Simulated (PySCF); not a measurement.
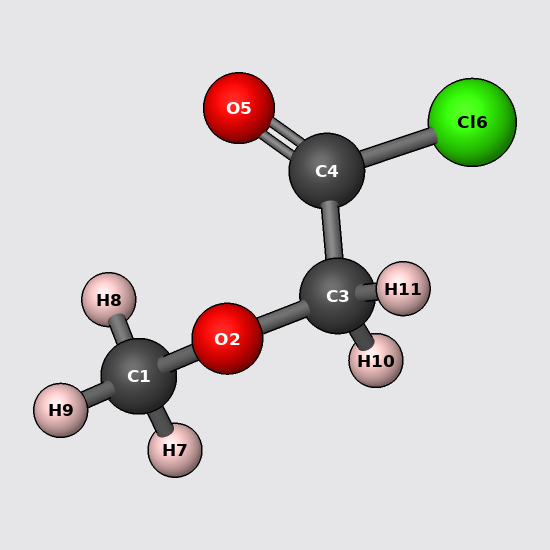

The questions are on isotropic NMR shieldings of the C atoms. The geometry was computed by an optimisation with GFN2-xTB. No frequency run is at hand to confirm it as a minimum. Level of theory: GIAO PBE0/pcSseg-1 NMR shielding, non-relativistic, gas phase (PySCF 2.14.0).

Give the isotropic NMR shieldings of the C atoms atom by atom.

| atom | σ (ppm) |
| --- | --- |
| C1 | 126.6 |
| C3 | 106.6 |
| C4 | 5.3 |

Time and hardware: the PBE0/pcSseg-1 NMR shielding run behind this (11 atoms in its input) took 31 s on one thread (processor not recorded).
